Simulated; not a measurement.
ZnH$_{3}$SOCl: several calculations on one system

Part 1: Relaxation

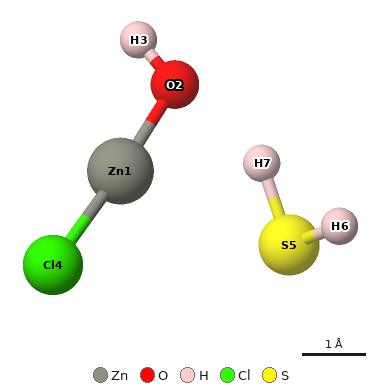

ZnH3SOCl, before the relaxation. A ball-and-stick model, seen at a tilt.

The run was meant to prepare an end point of a later path (reaction) calculation, from a guessed geometry; whether the relaxed structure still is that end point isn't judged here.

The calculation used RKS PBE/def2-SVP.

Input
```yaml
crystal:
  periodic: [false, false, false]
  atoms:
    - { symbol: Zn, position_ang: [-0.274249, -0.14243, 0.014922] }
    - { symbol: O, position_ang: [-0.280602, -0.32159, 1.799918] }
    - { symbol: H, position_ang: [-1.1341, -0.091887, 2.211565] }
    - { symbol: Cl, position_ang: [-0.402829, -0.084085, -2.088273] }
    - { symbol: S, position_ang: [2.822149, 0.802444, 1.24196] }
    - { symbol: H, position_ang: [3.17845, -0.509235, 1.322533] }
    - { symbol: H, position_ang: [1.717481, 0.578784, 2.050475] }
basis:
  gaussian: { orbitals: def2-SVP }
hamiltonian:
  xc: pbe
relax:
  f_tol: 0.03
  max_steps: 50
output:
  orbitals: {}
```

Launched with:
```bash
dft run input.yaml --threads 2 --pin off --max-ram 3072MiB --backend cpu --events-out ev --progress --plain --runs-dir out
```

### What does the optimiser find from here?

The energy falls by 21.5 kJ/mol in 7 accepted moves (8 points after the start). Largest force component: 0.5 eV/Å at the start, 0.022 eV/Å at the end. The line search rejected the trial step at point 4 of the run, counted from 0. The atom that moves furthest after the best rigid fit is Zn1 (0.48 Å). By element the largest moves are Zn 0.48 Å, S 0.37 Å, H 0.30 Å, O 0.26 Å, Cl 0.18 Å. Near-neighbour distances that change, for instance: Zn1–S5 3.462 → 2.626 Å, Zn1–O2 1.794 → 1.841 Å, S5–H7 1.387 → 1.414 Å, Zn1–Cl4 2.108 → 2.126 Å. New bonds form, among them: Zn1–S5 (3.46 → 2.63 Å). Bond angles that change, for instance: O2–Zn1–Cl4 174.4° → 157.1°, Zn1–O2–H3 113.6° → 120.9°. Cost: 18 s on 2 threads of Arm Neoverse V1, on a shared host, peak memory 0.15 GiB.

History of the run:

```tsv
step	E − E(0), kJ/mol	largest force component, eV/Å	note
0	0.00	0.5017	
1	-9.87	0.3363	
2	-18.00	0.3935	
3	-19.44	0.4787	
4	-14.78	2.0518	rejected
5	-21.26	0.0854	
6	-21.38	0.0721	
7	-21.44	0.0581	
8	-21.50	0.0221
```

The structure at the end:

```xyz
7

Zn    0.1732    0.0115    0.0881
O    -0.1284   -0.1374    1.8979
H    -1.0344   -0.1923    2.2506
Cl   -0.2635   -0.1316   -1.9880
S     2.4873    0.7372    1.0956
H     2.9266   -0.5504    1.1663
H     1.4655    0.4950    2.0426
```

The end point in the same view:

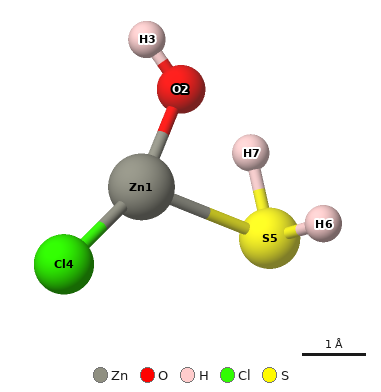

Limits of the set-up: the start holds two separate molecules, 2.2 Å apart at their closest, whose relative position is a soft coordinate and is computed without a dispersion correction.

Part 2: Relaxation

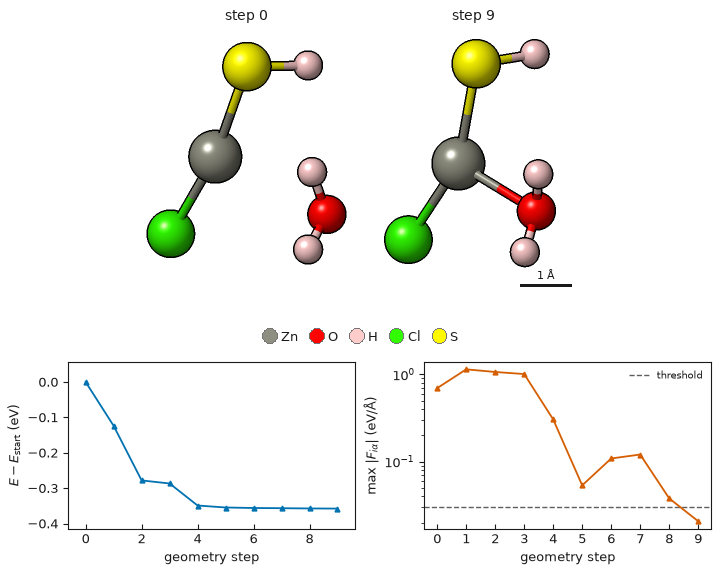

First and last geometry of a relaxation of ZnH3SOCl, with the history of the run. The picture is a ball-and-stick view, seen from a free direction.

The run was meant to prepare an end point of a later path (reaction) calculation, from a guessed geometry; whether the relaxed structure still is that end point isn't judged here.

All numbers below come from RKS PBE/def2-SVP. Set-up: no spin polarisation; force threshold 0.03 eV/Å; at most 50 steps.

### What do the curves and the structures tell?

It converged. Over 9 geometry steps the energy falls by 0.358 eV. The largest force component goes from 0.7 to 0.021 eV/Å. The Zn atom moves most after the best rigid fit: 0.42 Å. By element the largest moves are Zn 0.42 Å, O 0.40 Å, Cl 0.36 Å, H 0.35 Å, S 0.07 Å. Some distances before and after: O–Zn 2.975 → 2.166 Å, Cl–Zn 2.116 → 2.138 Å, S–Zn 2.252 → 2.238 Å, H–O 0.994 → 0.986 Å. New bonds form, among them: O–Zn (2.98 → 2.17 Å). Among the angles between lasting bonds that change: Cl–Zn–S 171.1° → 159.0°, H–O–H 103.1° → 106.9°.

Limits of the set-up: the start holds two separate molecules, 2.6 Å apart at their closest, whose relative position is a soft coordinate and is computed without a dispersion correction.

Part 3: Path

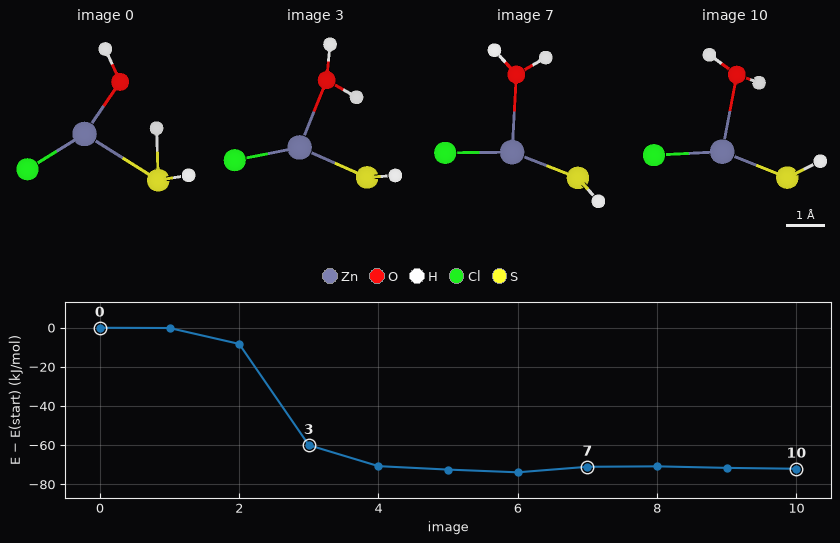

A search for the minimum-energy path of ZnH$_{3}$SOCl by the nudged elastic band. Images are numbered from 0 (start) to 10 (end). A ball-and-stick model, seen at a tilt.

Theory: RKS PBE/def2-SVP. Run with 9 movable images; climbing image; force threshold 0.05 eV/Å; iteration limit 60; starting path through a guess of the saddle point.

What happens along the path, and what is the barrier?

Answer. A hydrogen atom shifts from one atom to another. Breaking: H–S (1.41 → 2.66 Å). Forming: H–O (1.72 → 0.99 Å). There is no barrier: the inner images dip to −73.8 kJ/mol relative to the start, below both ends (the end lies at −72.0 kJ/mol), so the ends aren't minima along this motion. The band converged in 26 iterations. The largest component of the band force went from 2.6 to 0.034 eV/Å.
